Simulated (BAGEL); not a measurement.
# B2H2S2O (SMILES SB1OBS1): HF/6-31G(d) (density fitting with qzvpp-jkfit, spherical functions)

What is the vertical singlet–triplet gap of B2H2S2O at HF/6-31G* (density fitting with qzvpp-jkfit, spherical functions)? 

The calculation is run with BAGEL 1.2.2.

2 further runs of the same task are left out: 2 set aside as unsound or not needed.

## Step 1: The molecule

B2H2S2O: 7 atoms, total charge 0, spin state singlet. As SMILES, `SB1OBS1`. The coordinates come from a PBE0-D4/def2-TZVP relaxation. This is one conformer, not always the lowest.

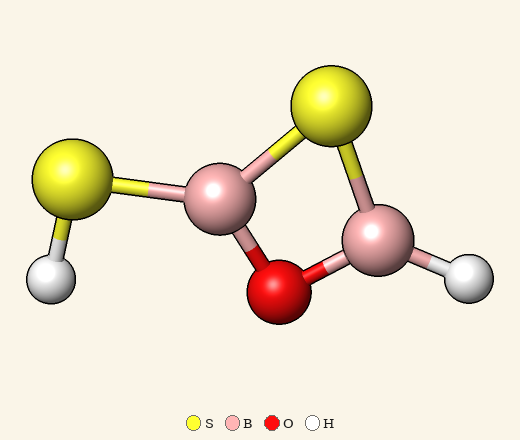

Viewed from a chosen angle; sulfur yellow, boron pink, oxygen red, hydrogen white.

## Step 2: The energy at HF/6-31G(d) (density fitting with qzvpp-jkfit, spherical functions)

Input file hf.json:

```json
{ "bagel": [

{
  "title": "molecule",
  "basis": "6-31gs.json",
  "df_basis": "qzvpp-jkfit",
  "angstrom": true,
  "geometry": [
    { "atom": "S", "xyz": [      -1.594700,       0.794600,       1.402500 ] },
    { "atom": "B", "xyz": [      -0.211900,       0.312100,       0.389500 ] },
    { "atom": "O", "xyz": [      -0.181400,      -0.697300,      -0.571400 ] },
    { "atom": "B", "xyz": [       1.146800,      -0.395600,      -0.834200 ] },
    { "atom": "S", "xyz": [       1.501400,       0.981700,       0.321000 ] },
    { "atom": "H", "xyz": [      -2.432400,      -0.120800,       0.882800 ] },
    { "atom": "H", "xyz": [       1.833600,      -0.942500,      -1.636000 ] }
  ]
},

{ "title": "hf" },

{ "title": "print", "file": "orbitals.molden", "orbitals": true }

]}
```

The basis set 6-31G* is read from a file made from the Basis Set Exchange's data (not shown).

Run with:

```
BAGEL_NUM_THREADS=1 BAGEL hf.json > hf.out
```

Output:

```text
* using 1 threads per process

  ===============================================================
  ===============================================================

  *** Geometry ***

  { "atom" : "S", "xyz" : [     -3.013546,      1.501576,      2.650341 ] },
  { "atom" : "B", "xyz" : [     -0.400433,      0.589784,      0.736048 ] },
  { "atom" : "O", "xyz" : [     -0.342796,     -1.317706,     -1.079790 ] },
  { "atom" : "B", "xyz" : [      2.167138,     -0.747576,     -1.576410 ] },
  { "atom" : "S", "xyz" : [      2.837235,      1.855144,      0.606602 ] },
  { "atom" : "H", "xyz" : [     -4.596570,     -0.228279,      1.668250 ] },
  { "atom" : "H", "xyz" : [      3.465002,     -1.781067,     -3.091592 ] },

  Number of auxiliary basis functions:      519

  Since a DF basis is specified, we compute 2- and 3-index integrals:
    o Being stored without compression. Storage requirement is 0.028 GB

  Number of basis functions:       82
  Number of electrons      :       52

    * METHOD: MOLECULE                             0.29

  *** RHF ***

  === Nuclear Repulsion ===
   231.6052928254

      * DIIS with orbital gradients will be used.

  === RHF iteration (6-31gs.json) ===
      0       -920.38353713          0.01779427           0.09
      1       -920.49354667          0.01308527           0.08
      2       -920.56287015          0.00164663           0.08
      3       -920.56532295          0.00031113           0.08
      4       -920.56543029          0.00011394           0.08
      5       -920.56544770          0.00003805           0.08
      6       -920.56544955          0.00001643           0.10
      7       -920.56544993          0.00000405           0.08
      8       -920.56544996          0.00000206           0.08
      9       -920.56544997          0.00000062           0.08
     10       -920.56544997          0.00000019           0.08
     11       -920.56544997          0.00000008           0.08
     12       -920.56544997          0.00000002           0.08
     13       -920.56544997          0.00000001           0.08
     14       -920.56544997          0.00000000           0.08
    * SCF iteration converged.

    * Permanent dipole moment:
           (    0.236165,     0.366932,     0.249898) a.u.

    * METHOD: HF                                   1.39

    * METHOD: PRINT                                0.01

  ===============================================================
```

It took 2 s on 1 thread of Intel Xeon Platinum 8488C (Sapphire Rapids), shared host; peak memory 0.13 GiB.

## Step 3: The triplet

Input file job.json:

```json
{ "bagel": [

{
  "title": "molecule",
  "basis": "6-31gs.json",
  "df_basis": "qzvpp-jkfit",
  "angstrom": true,
  "geometry": [
    { "atom": "S", "xyz": [   -1.594700,    0.794600,    1.402500 ] },
    { "atom": "B", "xyz": [   -0.211900,    0.312100,    0.389500 ] },
    { "atom": "O", "xyz": [   -0.181400,   -0.697300,   -0.571400 ] },
    { "atom": "B", "xyz": [    1.146800,   -0.395600,   -0.834200 ] },
    { "atom": "S", "xyz": [    1.501400,    0.981700,    0.321000 ] },
    { "atom": "H", "xyz": [   -2.432400,   -0.120800,    0.882800 ] },
    { "atom": "H", "xyz": [    1.833600,   -0.942500,   -1.636000 ] }
  ]
},
{ "title": "uhf", "nopen": 2 },
{ "title": "print", "file": "orbitals.molden", "orbitals": true }

]}
```

The basis set 6-31G* is read from a file made from the Basis Set Exchange's data (not shown).

Run with:

```
BAGEL_NUM_THREADS=1 BAGEL job.json > job.out
```

Output:

```text
* using 1 threads per process

  ===============================================================
  ===============================================================

  *** Geometry ***

  { "atom" : "S", "xyz" : [     -3.013546,      1.501576,      2.650341 ] },
  { "atom" : "B", "xyz" : [     -0.400433,      0.589784,      0.736048 ] },
  { "atom" : "O", "xyz" : [     -0.342796,     -1.317706,     -1.079790 ] },
  { "atom" : "B", "xyz" : [      2.167138,     -0.747576,     -1.576410 ] },
  { "atom" : "S", "xyz" : [      2.837235,      1.855144,      0.606602 ] },
  { "atom" : "H", "xyz" : [     -4.596570,     -0.228279,      1.668250 ] },
  { "atom" : "H", "xyz" : [      3.465002,     -1.781067,     -3.091592 ] },

  Number of auxiliary basis functions:      519

  Since a DF basis is specified, we compute 2- and 3-index integrals:
    o Being stored without compression. Storage requirement is 0.028 GB

  Number of basis functions:       82
  Number of electrons      :       52

    * METHOD: MOLECULE                             0.32

  *** Open-shell HF ***

  === Nuclear Repulsion ===
   231.6052928254

      * DIIS with orbital gradients will be used.

  === UHF iteration (6-31gs.json) ===
      0       -920.06274948          0.04090716           0.18
      1       -920.17442502          0.03829727           0.16
      2       -920.25290370          0.02847773           0.18
      3       -920.35553146          0.00296437           0.20
      4       -920.36618539          0.00188740           0.18
      5       -920.37122357          0.00106581           0.17
      6       -920.37376640          0.00051496           0.15
      7       -920.37426381          0.00031414           0.15
      8       -920.37458199          0.00022035           0.17
      9       -920.37484047          0.00019136           0.15
     10       -920.37503544          0.00012407           0.15
     11       -920.37524324          0.00008024           0.15
     12       -920.37535393          0.00007050           0.15
     13       -920.37535609          0.00003064           0.15
     14       -920.37536362          0.00002224           0.15
     15       -920.37536699          0.00001376           0.16
     16       -920.37536725          0.00000845           0.15
     17       -920.37536754          0.00000168           0.16
     18       -920.37536757          0.00000104           0.15
     19       -920.37536758          0.00000053           0.15
     20       -920.37536759          0.00000026           0.15
     21       -920.37536759          0.00000013           0.16
     22       -920.37536759          0.00000007           0.15
     23       -920.37536759          0.00000004           0.15
     24       -920.37536759          0.00000002           0.15
     25       -920.37536759          0.00000002           0.15
     26       -920.37536759          0.00000001           0.15
     27       -920.37536759          0.00000001           0.15
    * SCF iteration converged.

    * S^2 (UHF) is 2.0241

    * Permanent dipole moment:
           (    0.089333,    -0.820431,    -0.809025) a.u.

    * METHOD: UHF                                  4.66

    * METHOD: PRINT                                0.01

  ===============================================================
```

It took 5.4 s on 1 thread of Intel Xeon Platinum 8488C (Sapphire Rapids), shared host; peak memory 0.13 GiB.

## Step 4: Outcome

At HF/6-31G* (density fitting with qzvpp-jkfit, spherical functions):

```
                                        quantity          value
                           singlet: total energy  -920.56545 Eh
                          singlet: dipole moment         1.28 D
                            singlet: HOMO energy      -10.54 eV
                            singlet: LUMO energy        2.81 eV
                          singlet: HOMO–LUMO gap       13.35 eV
                           triplet: total energy  -920.37537 Eh
                          triplet: dipole moment         2.94 D
                                   triplet: ⟨S²⟩          2.024
vertical energy of the triplet above the singlet       5.172 eV
```

What this shows: At this shape the triplet lies 5.17 eV (119 kcal/mol) above the singlet.
